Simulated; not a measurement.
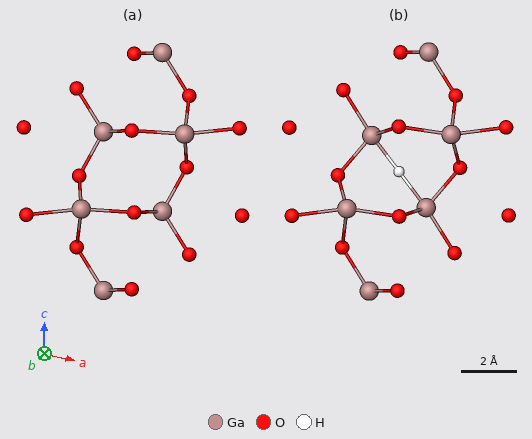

Left: perfect Ga₂O₃. Right: the same region with one point defect, after relaxing the atoms in a supercell of 160 sites. The picture is a ball-and-stick view of the atoms within 4.6 Å of one point, in a slice 5.0 Å thick across the line of sight, seen along the b axis.

All numbers below come from DFT, PBEsol, PAW, plane waves. Set-up: plane-wave cutoff 420 eV; k-point mesh 1 × 1 × 1; mesh shifted by (0.25, 0.25, 0.25); no spin polarisation. Fermi-Dirac smearing of 0.01 eV. A uniform background neutralises the charged cell. The axes drawn are those of the host's conventional cell.

### Which defect is it?

An extra hydrogen atom is put between the host's atoms (an interstitial).

The charge state of the cell is −1.

### How does the lattice respond?

The H atom starts with 4 O at 1.85 to 2.16 Å, 2 Ga at 1.85 Å around its place and ends with 2 Ga at 1.65 Å. Of the host's atoms, an oxygen atom moves furthest from its site, by 0.27 Å. The H atom itself moves 0.37 Å from where it was put.

Limits of the set-up: the cell is charged, on a uniform background, and energies carry no finite-size correction.

Time and hardware: the PBEsol relaxation behind this (161 atoms in its input) took 28 s of wall time on one NVIDIA GB300 GPU, with 8 threads of Arm Neoverse V2. Command: `dft run in.yaml --threads 8 --pin off --max-ram 118750MiB --runs-dir r --events-out ev --progress --plain --backend cuda --devices 0,`. The machine was shared, and the program was a development build.
